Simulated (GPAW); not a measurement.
# Ti K-edge XANES of rock-salt (TiN)₁₋ₓ(TiC)ₓ at x = 0.25, part 2 of 3

What does the Ti K edge look like in rock-salt (TiN)₁₋ₓ(TiC)ₓ at x = 0.25?

GPAW 26.7.0; X-ray absorption from dipole matrix elements to empty bands, plane-wave PAW LDA.

So far. Step 3 (The field without a hole): The mesh shows no gap, so the system is treated as a metal and the core electron is put at the Fermi level (neutral cell).

### Step 5. Spectrum with XCH, Ti atom 5

The holes are 6.0 Å apart. In GPAW the data set carries the hole's charge, so charge=0 means a charged cell and charge=-1 a neutral one. The excited electron is kept in the cell, where it fills the lowest empty states and screens the hole. After the field has converged, empty bands are computed with the density fixed and the dipole matrix elements are summed.

The absorber has 2 C at 2.12 Å, 3 N at 2.13 Å and 1 N at 2.14 Å (octahedral).

The input, xas.py:

```python
import numpy as np
from ase import Atoms
from ase.parallel import parprint, paropen
from gpaw import GPAW, PW, FermiDirac, Mixer, MixerDif, setup_paths
from gpaw.test import gen
setup_paths.insert(0, '.')
gen('Ti', name='fch1s', xcname='LDA', corehole=(1, 0, 1), write_xml=True)
from gpaw.mpi import world
world.barrier()

atoms = Atoms('TiNTiNTiCTiCTiNTiNTiNTiN',
    cell=[[0, 4.262, 4.262],
     [4.262, 0, 4.262],
     [4.262, 4.262, 0]],
    scaled_positions=[[0.9976758, 0.9984513, 0.0017263],
     [0.749943, 0.2505085, 0.2502292],
     [0.9982159, 0.9983197, 0.5016885],
     [0.7500215, 0.2504954, 0.7500958],
     [0.9982949, 0.501988, 0.0000648],
     [0.7501118, 0.750443, 0.2500327],
     [0.9983575, 0.5022864, 0.4999317],
     [0.7500835, 0.7505603, 0.7501282],
     [0.5013113, 0.9987105, 0.000119],
     [0.2499848, 0.2504225, 0.2501636],
     [0.5017649, 0.9989713, 0.5002321],
     [0.2498994, 0.2502502, 0.75021],
     [0.5015514, 0.5025357, 0.9985384],
     [0.2499304, 0.7505062, 0.2500546],
     [0.5021922, 0.5024951, 0.4985846],
     [0.2500076, 0.7501226, 0.7500399]],
    pbc=True)
atoms.calc = calc = GPAW(legacy_gpaw=True, mode=PW(500, force_complex_dtype=True), xc='LDA', setups={4: 'fch1s'},
    kpts={'size': (5, 5, 5), 'gamma': True}, occupations=FermiDirac(0.1),
    charge=-1, mixer=Mixer(0.1, 5, 50), maxiter=150,
    convergence={'density': 0.0001, 'eigenstates': 1e-6}, txt='scf.txt')
energy = atoms.get_potential_energy() + calc.get_reference_energy()
ef = calc.get_fermi_level()
out = dict(energy=energy, fermi=ef, forces=atoms.get_forces().tolist())
parprint(f'all-electron energy {energy:.4f} eV, Fermi level {ef:.4f} eV')
ev = np.array([[calc.get_eigenvalues(k, s) for k in range(len(calc.get_ibz_k_points()))] for s in range(calc.get_number_of_spins())])
out['homo'], out['lumo'], out['counts'] = ev[ev < ef].max(), ev[ev > ef].min(), sorted(set((ev < ef).sum((0, 2)).tolist()))
out['filled'] = (ev[:, 0] < ef).sum(1).tolist()

from ase.units import Ha
from gpaw.xas import dipole_matrix_elements
nb = int(calc.get_number_of_electrons() / 2) + 121
top, nb = nb, nb + 8 + nb // 12
nscf = calc.fixed_density(kpts={'size': (6, 6, 6), 'gamma': True}, nbands=nb,
    convergence={'bands': top, 'eigenstates': 5e-3}, maxiter=60, txt='nscf.txt')
cell = atoms.cell.array
ops = [cell.T @ U.T @ np.linalg.inv(cell.T) for U in nscf.wfs.kd.symmetry.op_scc]
E = np.arange(-6, 30, 0.1)
fwhm = np.interp(E, [4, 25], [0.94, 3.5])
Y, X, zero, highest = 0, 0, 1e9, 1e9
for spin in range(nscf.get_number_of_spins()):
    wfs = nscf.wfs
    mine = wfs.bd.get_slice()  # this rank's bands
    A = dipole_matrix_elements(wfs.setups[4])
    eps = np.zeros((wfs.kd.nibzkpts, nb))
    d = np.zeros((3, A.shape[1], wfs.kd.nibzkpts, nb), complex)
    for kpt in wfs.kpt_u:
        if kpt.s == spin and 4 in kpt.P_ani:
            eps[kpt.k, mine] = kpt.eps_n * Ha
            d[:, :, kpt.k, mine] = (kpt.weight * wfs.nspins / 2) ** 0.5 * np.inner(A, kpt.P_ani[4])
    world.sum(eps)
    world.sum(d)
    T = np.einsum('amkn,bmkn->abkn', d, d.conj()).real
    T = sum(np.einsum('ai,ijkn,bj->abkn', R, T, R) for R in ops) / len(ops)
    empty = eps > ef
    zero, highest = min(zero, eps[empty].min()), min(highest, eps[:, top - 1].min())
    lines = [(eps, T, empty)] if spin == 0 else lines + [(eps, T, empty)]
for eps, T, empty in lines:
    f = np.einsum('aakn->akn', T).reshape(3, -1)
    x = eps.ravel() - zero
    w = np.interp(x, E, fwhm) / 2.35482
    g = np.exp(-0.5 * ((E[:, None] - x) / w) ** 2) / (w * (2 * np.pi) ** 0.5)
    Y = Y + (f * empty.ravel()) @ g.T
    X = X + (f * ~empty.ravel()) @ g.T
out.update(E=E.round(2).tolist(), xas=Y.tolist(), xes=X.tolist(), zero=zero, valid=highest - zero, nk=len(eps), nb=nb)
for i in range(0, len(E), 10):
    parprint(f'{E[i]:7.2f}', *(f'{v:10.3e}' for v in Y[:, i]))
import json
with paropen('out.json', 'w') as f:
    json.dump(out, f)
```

Started as:

```sh
> OMP_NUM_THREADS=1 mpirun -n 4 gpaw python xas.py
```

Numbers of over 12 decimals in the logs are rounded to 6 here.

Output:

```text
Input parameters:
  charge: -1
  convergence: {density: 0.0001,
                eigenstates: 1e-06}
  kpts: {gamma: True,
         size: (5, 5, 5)}
  maxiter: 150
  mixer: {backend: pulay,
          beta: 0.1,
          method: separate,
          nmaxold: 5,
          weight: 50}
  mode: {ecut: 500.0,
         force_complex_dtype: True,
         name: pw}
  occupations: {fixmagmom: False,
                name: fermi-dirac,
                width: 0.1}
  setups: {4: fch1s}

Initialize ...

[... PAW data sets ...]

Reference energy: -191272.104870  # eV

Spin-paired calculation

[... convergence settings ...]
Symmetries present (total): 1
  [... symmetry matrices ...]

125 k-points: 5 x 5 x 5 Monkhorst-Pack grid
63 k-points in the irreducible part of the Brillouin zone
       k-points in crystal coordinates                weights
   0:     0.00000000    0.00000000    0.00000000          1/125
   1:     0.00000000    0.00000000    0.20000000          2/125
   2:     0.00000000    0.00000000    0.40000000          2/125
   3:     0.00000000    0.20000000   -0.40000000          2/125
   4:     0.00000000    0.20000000   -0.20000000          2/125
   5:     0.00000000    0.20000000    0.00000000          2/125
   6:     0.00000000    0.20000000    0.20000000          2/125
   7:     0.00000000    0.20000000    0.40000000          2/125
   8:     0.00000000    0.40000000   -0.40000000          2/125
   9:     0.00000000    0.40000000   -0.20000000          2/125
          ...
  62:     0.40000000    0.40000000    0.40000000          2/125

Wave functions: Plane wave expansion
  Cutoff energy: 500.000 eV
  Number of coefficients (min, max): 3839, 3956
  Pulay-stress correction: 0.000000 eV/Ang^3 (de/decut=0.000000)
  Using FFTW library
  Wavefunction extrapolation:
    Improved wavefunction reuse through dual PAW basis

Occupation numbers: Fermi-Dirac:
  width: 0.1000  # eV

Eigensolver
   Davidson(niter=2)

Densities:
  Coarse grid: 32*32*32 grid
  Fine grid: 64*64*64 grid
  Total Charge: 0.000000

Density mixing:
  Method: separate
  Backend: pulay
  Linear mixing parameter: 0.1
  old densities: 5
  Width of damping distribution: 1.1
  Damping of long wavelength oscillations: 50

[... Hamiltonian set-up ...]
Number of atoms: 16
Number of atomic orbitals: 136
Number of bands in calculation: 85
Number of valence electrons: 135
Bands to converge: occupied

... initialized

Initializing position-dependent things.

Density initialized from atomic densities
Creating initial wave functions:
  85 bands from LCAO basis set

                    Ti
             Ti
               Ti   C

        Ti   C     Ti
            Ti N    Ti
        N     Ti   N

            N
             N
       N

Atomic positions and initial magnetic moments

Positions:
   0 Ti     4.262757    4.259452    8.507494    ( 0.0000,  0.0000,  0.0000)
   1 N      2.134144    4.262734    4.263924    ( 0.0000,  0.0000,  0.0000)
   2 Ti     6.393035    6.392593    8.509235    ( 0.0000,  0.0000,  0.0000)
   3 N      4.264520    6.393500    4.264203    ( 0.0000,  0.0000,  0.0000)
   4 Ti     2.139749    4.255009    6.394206    ( 0.0000,  0.0000,  0.0000)
   5 C      4.264027    4.262616    6.395365    ( 0.0000,  0.0000,  0.0000)
   6 Ti     4.271454    6.385709    6.395744    ( 0.0000,  0.0000,  0.0000)
[...]
13 N      4.264390    2.130936    4.263861    ( 0.0000,  0.0000,  0.0000)
  14 Ti     4.266602    4.265311    4.281977    ( 0.0000,  0.0000,  0.0000)
  15 N      6.393693    4.262202    4.262555    ( 0.0000,  0.0000,  0.0000)

Unit cell:
           periodic     x           y           z      points  spacing
  1. axis:    yes    0.000000    4.262000    4.262000    32     0.1538
  2. axis:    yes    4.262000    0.000000    4.262000    32     0.1538
  3. axis:    yes    4.262000    4.262000    0.000000    32     0.1538

  Lengths:   6.027378   6.027378   6.027378
  Angles:   60.000000  60.000000  60.000000

Effective grid spacing dv^(1/3) = 0.1678

iter:   1  -206.001478
iter:   2  -179.235086   -0.07  -0.88
iter:   3  -173.035084   -0.31  -1.10
iter:   4  -172.141620   +0.07  -1.23
iter:   5  -173.852791   -0.28  -1.41
iter:   6  -174.030331   -0.81  -1.58
iter:   7  -175.598308   -0.29  -1.57
iter:   8  -179.477568   -0.13  -1.44
[...]
iter:  21  -171.158487   -1.59  -1.79
iter:  22  -170.914469   -1.60  -2.04
iter:  23  -170.926253   -2.07  -2.67
iter:  24  -170.915315c  -3.20  -2.59
iter:  25  -170.918798c  -3.24  -2.71
iter:  26  -170.910420c  -3.33  -2.67
iter:  27  -170.910822c  -2.97  -3.04
iter:  28  -170.909773c  -4.08  -3.34
iter:  29  -170.909726c  -4.76  -3.37
iter:  30  -170.909920c  -3.98  -3.47
iter:  31  -170.909769c  -5.05  -3.81
iter:  32  -170.909663c  -5.19  -3.98
iter:  33  -170.909665c  -5.96  -3.99
iter:  34  -170.909745c  -5.26  -4.08c
iter:  35  -170.909702c  -6.68c -4.31c

Converged after 35 iterations.

Dipole moment: (0.553060, 0.756195, 1.408226) |e|*Ang

Energy contributions relative to reference atoms: (reference = -191272.104870)

Kinetic:       +114.157329
Potential:     -122.785262
External:        +0.000000
XC:            -161.236244
Entropy (-ST):   -0.195615
Local:           -0.947717
SIC:             +0.000000
--------------------------
Free energy:   -171.007510
Extrapolated:  -170.909702

Showing only first 2 kpts
 Kpt  Band  Eigenvalues  Occupancy
  0    65     10.49383    1.99984
  0    66     10.58148    1.99963
  0    67     10.90482    1.99059
  0    68     10.90836    1.99025

  1    65      9.99834    2.00000
  1    66     10.00397    2.00000
  1    67     11.16487    1.88024
[...]
Fermi level: 11.44024

No gap
No difference between direct/indirect transitions

Forces in eV/Ang:
  0 Ti   -0.03922    0.01205    0.01058
  1 N    -0.01290   -0.00429    0.02045
  2 Ti    0.02254    0.04917    0.00528
  3 N    -0.00525   -0.00058   -0.00846
  4 Ti    0.48523   -0.48493   -0.00367
  5 C    -0.21777   -0.01489   -0.01254
  6 Ti   -0.05051    0.06726   -0.00720
[...]
13 N    -0.00556    0.00804   -0.00313
 14 Ti   -0.06201   -0.01942   -0.01217
 15 N     0.02051    0.00488   -0.00826
Scalar-relativistic atomic LDA calculation for Ti (Titanium, Z=22)
Core hole in 1s state (1s occupation: 1.0)
600 radial gridpoints.
|------------------------------------------------|
|------------------------------------------------|
[... the atom generator's iteration count ...]

Energy contributions:
-------------------------
Kinetic:     +672.671614
XC:           -34.028348
Potential:  -1307.172598
-------------------------
Total:       -668.529332

state      eigenvalue         ekin         rmax
-----------------------------------------------
1s^1.0 :  -187.828620   240.500426        0.045
2s^2.0 :   -22.002726    43.832967        0.262
2p^6.0 :   -18.989232    43.629197        0.209
3s^2.0 :    -2.983269     9.467322        0.829
3p^6.0 :    -2.108060     8.391345        0.840
3d^2.0 :    -0.666650     5.344221        0.850
4s^2.0 :    -0.460559     1.379460        2.509
4p^0.0 :    -0.300118     0.992184        2.957
-----------------------------------------------
(units: Bohr and Hartree)

Generating PAW setup
Kinetic energy of the core from tauc = 593.006444694578
Cutoffs:
rc(s)=2.400
rc(p)=2.000
rc(d)=2.000
rc(vbar)=1.800
rc(comp)=2.300
rc(nct)=2.400

Kinetic energy of the core states: 589.941539
Charge: 1.0
Core electrons: 9.0
Valence electrons: 12.0
Pseudo-core charge: 0.000000
Shape function alpha=1.890
Pseudo-electron charge 5.350237
state    eigenvalue         norm
--------------------------------
3s(2) :    -2.983269     0.223229
4s(2) :    -0.460559     1.020774
3p(6) :    -2.108060     0.336604
4p(0) :    -0.300118     0.967107
3d(2) :    -0.666650     0.421304
*d    :     0.333350
--------------------------------

Diagonalizing with gridspacing h=0.050

state   all-electron     PAW
-------------------------------
3s:      -2.983269    -2.983558
3p:      -2.108060    -2.108705
3d:      -0.666650    -0.667242
*f:                   -0.026873
-------------------------------
all-electron energy -191443.0146 eV, Fermi level 11.4402 eV
[...]
27.00  4.912e-07  4.911e-07  4.891e-07
  28.00  5.943e-07  5.942e-07  5.763e-07
  29.00  6.459e-07  6.457e-07  6.180e-07
```

Run time: 14 min. Hardware: 4 MPI ranks of Arm Neoverse V1, shared host; peak memory 1.1 GiB; 55 min of CPU time.

The Ti K spectrum, Ti atom 5, excited-electron core hole (neutral cell) (energy from the lowest empty level; intensity scaled to a mean of 1 over the first 20 eV):

```tsv
E (eV)	isotropic	ε ∥ x	ε ∥ z
-2.0	0.00	0.00	0.00
-0.5	0.01	0.01	0.00
1.0	0.06	0.07	0.05
2.5	0.22	0.25	0.16
4.0	0.41	0.45	0.33
5.5	0.35	0.39	0.25
7.0	0.19	0.17	0.23
8.5	0.66	0.59	0.79
10.0	0.76	0.73	0.81
11.5	0.94	0.92	0.97
13.0	1.61	1.54	1.76
14.5	1.77	1.75	1.80
16.0	2.21	2.12	2.40
17.5	2.43	2.37	2.56
19.0	1.55	1.60	1.46
20.5	1.06	1.10	1.00
22.0	0.89	0.88	0.89
23.5	0.75	0.74	0.77
25.0	0.75	0.73	0.77
26.5	0.96	0.95	0.96
28.0	1.28	1.30	1.26
29.5	1.39	1.42	1.35
```

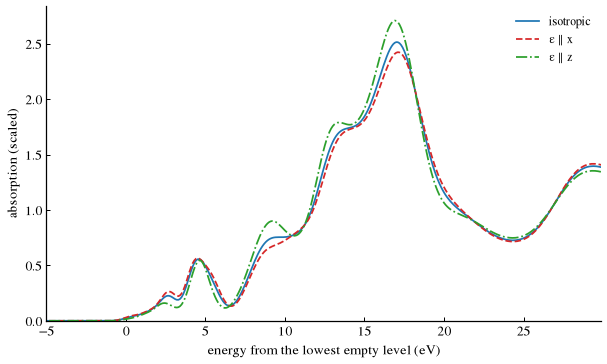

The Ti K edge, Ti atom 5, excited-electron core hole (neutral cell): main maxima at 4.6 and 17.0 eV.

Main maxima below 29 eV (height): 4.6 eV (0.56) and 17.0 eV (2.51). A K edge sees empty p states. The first eV above the zero hold little dipole weight, as the lowest empty bands are of d character; the main edge, of 4p character, rises through 0.6 near 8 eV above the zero.

The total-energy difference is 4970.34 eV. One term is added: -22.68 eV, since the hole is spin-paired here and a spin-polarised one costs that much less in the free atom (computed apart). The photon energy is then 4947.66 eV. The tabulated edge of the element is 4966 eV. The functional leaves an error in such absolute values: in the free atom LDA prices this hole 13.2 eV below PBE (computed apart), and PBE is itself good to a few eV.

### Step 6. Reference energy of the cell

The absorbing element, whose data set is made anew, changes for the next run, so it gets a reference energy of its own.

The input, scf.py:

```python
import numpy as np
from ase import Atoms
from ase.parallel import parprint, paropen
from gpaw import GPAW, PW, FermiDirac, Mixer, MixerDif, setup_paths
from gpaw.test import gen
setup_paths.insert(0, '.')
gen('N', name='nch1s', xcname='LDA', corehole=(1, 0, 0), write_xml=True)
from gpaw.mpi import world
world.barrier()

atoms = Atoms('TiNTiNTiCTiCTiNTiNTiNTiN',
    cell=[[0, 4.262, 4.262],
     [4.262, 0, 4.262],
     [4.262, 4.262, 0]],
    scaled_positions=[[0.9976758, 0.9984513, 0.0017263],
     [0.749943, 0.2505085, 0.2502292],
     [0.9982159, 0.9983197, 0.5016885],
     [0.7500215, 0.2504954, 0.7500958],
     [0.9982949, 0.501988, 0.0000648],
     [0.7501118, 0.750443, 0.2500327],
     [0.9983575, 0.5022864, 0.4999317],
     [0.7500835, 0.7505603, 0.7501282],
     [0.5013113, 0.9987105, 0.000119],
     [0.2499848, 0.2504225, 0.2501636],
     [0.5017649, 0.9989713, 0.5002321],
     [0.2498994, 0.2502502, 0.75021],
     [0.5015514, 0.5025357, 0.9985384],
     [0.2499304, 0.7505062, 0.2500546],
     [0.5021922, 0.5024951, 0.4985846],
     [0.2500076, 0.7501226, 0.7500399]],
    pbc=True)
atoms.calc = calc = GPAW(legacy_gpaw=True, mode=PW(500, force_complex_dtype=True), xc='LDA', setups={13: 'nch1s'},
    kpts={'size': (5, 5, 5), 'gamma': True}, occupations=FermiDirac(0.1),
    charge=0, mixer=Mixer(0.1, 5, 50), maxiter=150,
    convergence={'density': 0.0001, 'eigenstates': 1e-6}, txt='scf.txt')
energy = atoms.get_potential_energy() + calc.get_reference_energy()
ef = calc.get_fermi_level()
out = dict(energy=energy, fermi=ef, forces=atoms.get_forces().tolist())
parprint(f'all-electron energy {energy:.4f} eV, Fermi level {ef:.4f} eV')
ev = np.array([[calc.get_eigenvalues(k, s) for k in range(len(calc.get_ibz_k_points()))] for s in range(calc.get_number_of_spins())])
out['homo'], out['lumo'], out['counts'] = ev[ev < ef].max(), ev[ev > ef].min(), sorted(set((ev < ef).sum((0, 2)).tolist()))
out['filled'] = (ev[:, 0] < ef).sum(1).tolist()
import json
with paropen('out.json', 'w') as f:
    json.dump(out, f)
```

Started as:

```sh
> OMP_NUM_THREADS=1 mpirun -n 4 gpaw python scf.py
```

Output:

```text
Input parameters:
  convergence: {density: 0.0001,
                eigenstates: 1e-06}
  kpts: {gamma: True,
         size: (5, 5, 5)}
  maxiter: 150
  mixer: {backend: pulay,
          beta: 0.1,
          method: separate,
          nmaxold: 5,
          weight: 50}
  mode: {ecut: 500.0,
         force_complex_dtype: True,
         name: pw}
  occupations: {fixmagmom: False,
                name: fermi-dirac,
[...]
2s(2) :    -0.676924     1.071713
*s    :     0.323076
2p(3) :    -0.265967     0.952074
*p    :     0.734033
*d    :     0.000000
--------------------------------

Diagonalizing with gridspacing h=0.050

state   all-electron     PAW
-------------------------------
2s:      -0.676924    -0.677975
2p:      -0.265967    -0.268121
*d:                    0.048644
*f:                    0.076426
-------------------------------
all-electron energy -196413.3591 eV, Fermi level 11.4969 eV
[key lines of the parts left out:]
Converged after 21 iterations.
Dipole moment: (0.548256, 0.759286, 1.407059) |e|*Ang
Free energy:   -159.011663
Fermi level: 11.49689
```

Elapsed: 3.8 min, on 4 MPI ranks; peak memory 0.46 GiB.

Reference energy: -196413.359 eV with the cores included.

(Part 2 of 3 ends here.)

[Banner, clock and machine lines of the logs are left out without a mark of their own.]

[Logs are printed without paths, hosts, clocks, repeated set-up lines and the standing remarks that a program may print on its own settings, such as how far it seeks lower states.]

[Hosts, paths, dates, database ids (printed as entryN), source tags and the programs' standing remarks are cut or masked in the printed files.]

[Lists of maxima count a maximum above −3 eV only where it reaches 4 % of the highest in the window and stands out from its surroundings by 2 % of it (1.5 % where it reaches 55 %); shoulders and weaker maxima are passed over, and of the rest the first, up to two pre-edge ones and the few strongest are named.]
